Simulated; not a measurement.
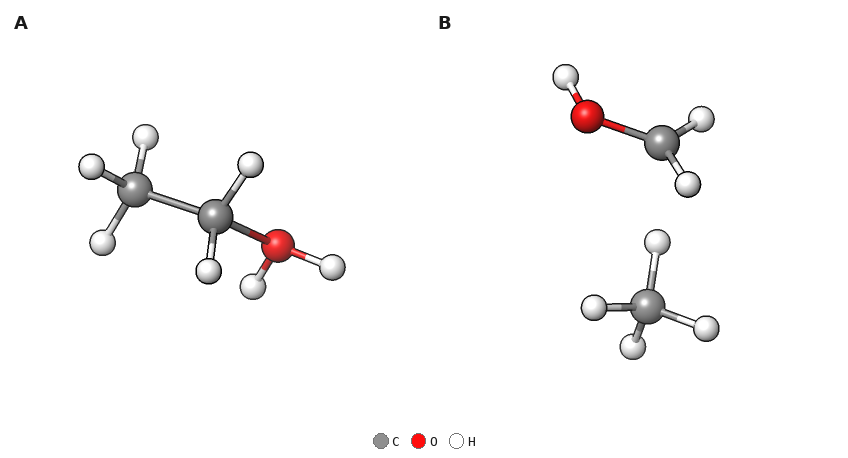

2 stationary structures of one formula. State: charge +1, singlet. Geometries: PBE0-D4/def2-TZVP. Electronic energies: RHF-CCSD(T) (frozen core)/def2-TZVPP, without zero-point energy. No frequency run is at hand to confirm each as a minimum. Each is one conformer, not always the lowest.

Which structure is the most stable?

A is lowest; B lies 26.7 kcal/mol above it.

Give E(B) − E(A) in kcal/mol at these levels too: r2SCAN-D4/def2-TZVPP; PBE0-D4/def2-TZVP; PBE0-D4/def2-TZVPP; B3LYP-D4/def2-TZVPP; ωB97M-V/def2-TZVPP; RHF-CCSD(T) (frozen core)/def2-TZVPP; PBE-D4/def2-TZVPP.

| level | E(B) − E(A) (kcal/mol) |
| --- | --- |
| r2SCAN-D4/def2-TZVPP | +26.1 |
| PBE0-D4/def2-TZVP | +27.9 |
| PBE0-D4/def2-TZVPP | +28.5 |
| B3LYP-D4/def2-TZVPP | +24.2 |
| ωB97M-V/def2-TZVPP | +27.2 |
| RHF-CCSD(T) (frozen core)/def2-TZVPP | +26.7 |
| PBE-D4/def2-TZVPP | +24.8 |

Run times: 14 timed runs behind this (inputs of 10 atoms) needed 1.4 to 42 s of wall time each (median 2.6 s), on 2 threads of Arm Neoverse V2. The hosts were shared, so the times are rough. The program was a development build.
